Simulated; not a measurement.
Input

```
crystal:
  periodic: [false, false, false]
  atoms:
    - {symbol: C, position_ang: [-1.205865, 1.958394, -0.650679]}
    - {symbol: C, position_ang: [-2.582352, -0.855412, -1.119845]}
    - {symbol: C, position_ang: [-1.849741, -1.982129, -0.969841]}
    - {symbol: C, position_ang: [-0.785995, -1.959488, 0.068774]}
    - {symbol: C, position_ang: [-0.643451, -0.814203, 0.773547]}
    - {symbol: Si, position_ang: [-1.928086, 0.399268, 0.122747]}
    - {symbol: H, position_ang: [-0.456881, 1.694593, -1.413324]}
    - {symbol: H, position_ang: [-0.718062, 2.585682, 0.112682]}
    - {symbol: H, position_ang: [-1.994210, 2.559602, -1.131545]}
    - {symbol: H, position_ang: [-2.943075, 0.774918, 1.153953]}
    - {symbol: H, position_ang: [-3.385177, -0.777780, -1.856319]}
    - {symbol: H, position_ang: [-2.000499, -2.889499, -1.566048]}
    - {symbol: H, position_ang: [-0.166715, -2.850457, 0.224308]}
    - {symbol: H, position_ang: [0.109820, -0.703441, 1.556674]}
basis:
  gaussian:
    orbitals: def2-SVPD
hamiltonian:
  xc: {name: PBE0}
output: {forces: true, orbitals: {seedname: orbitals}}
```

Run with:

```sh
dft run input.yaml --threads 2 --pin off --max-ram 4350MiB --events-out events.jsonl --progress --plain --runs-dir runs
```

Geometry: B3LYP-D3(BJ)/def2-SVP.

The calculation used an electronic-structure code, isolated molecule in a Gaussian basis; Kohn-Sham density functional theory, functional PBE0.

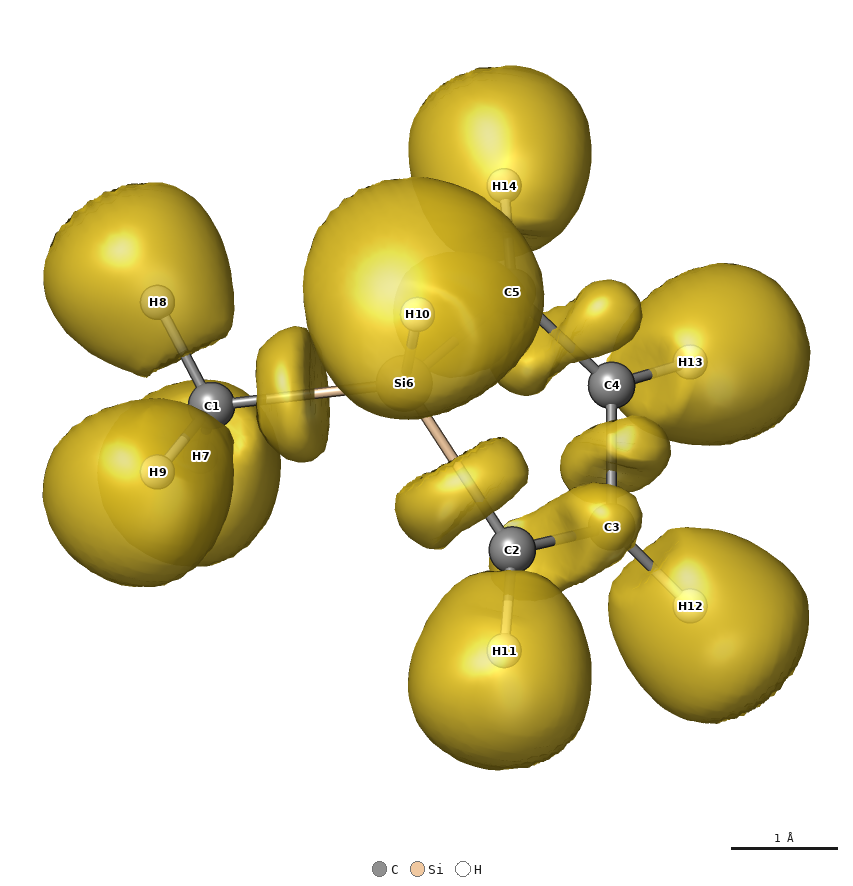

C5H8Si (SMILES C[SiH]1C=CC=C1). Isosurface of the electron localisation function at 0.8 (yellow), seen at an oblique angle. Only the valence region is drawn (cores and ρ < 0.01 e/Å³ removed).

Where are the electrons localised?

The surface consists of three regions between bonded C–C atoms (shared pairs), three regions between bonded C–Si atoms (shared pairs) and eight regions around hydrogen nuclei. Profiles from the grid: C–C (1.35 Å): the ELF peaks at about 0.95 between the atoms; a covalent bond. C–Si (1.88 Å): the ELF peaks at about 0.95 between the atoms (a shared electron pair).

Run time: the run behind this (14 atoms in its input) took 11 s (wall time) on 2 threads of Intel Xeon at 2.7 GHz. The host was shared, so the time is rough. The program was a development build.
